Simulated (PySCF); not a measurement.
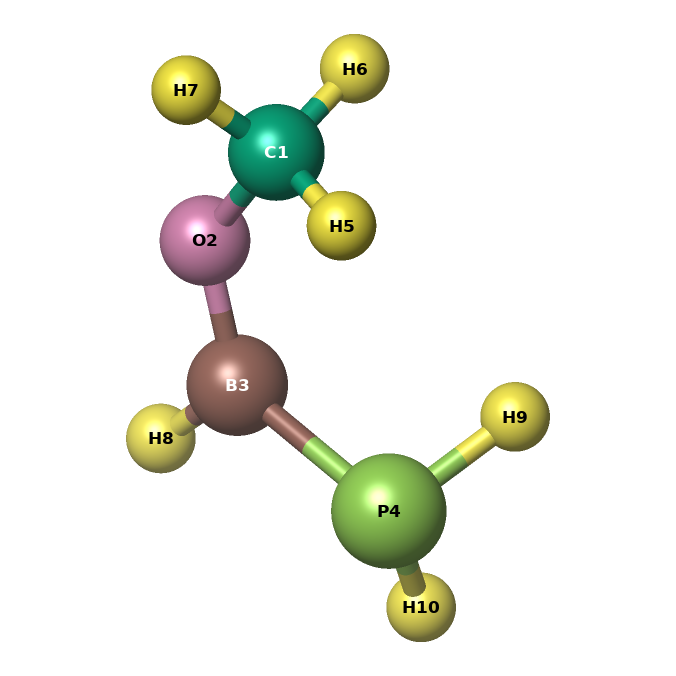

Computed geometry: GFN2-xTB optimisation. No frequency run is at hand to confirm it as a minimum. Properties computed with delta-SCF UKS SCAN, pcX-2 on the ionised atom, pcseg-1 elsewhere, spin-free X2C (PySCF 2.14.0).

Give the core-electron binding energies (to vacuum; p and d levels without spin–orbit splitting) of C1 1s, O2 1s, B3 1s, P4 1s, P4 2p.

```csv
atom,level,binding energy (eV)
C1,1s,292.7
O2,1s,539.0
B3,1s,196.2
P4,1s,2149.6
P4,2p,136.4
```

The geometry is semi-empirical. Around B, P such bond lengths and angles can be off by a tenth of an ångström or more and by several degrees, and values that hang on the shape move with them.

Timing: the PySCF run behind this (10 atoms in its input) took 19 s of wall time on one thread of Arm Neoverse V1, with a peak memory of 0.44 GiB. The host was shared with other jobs.
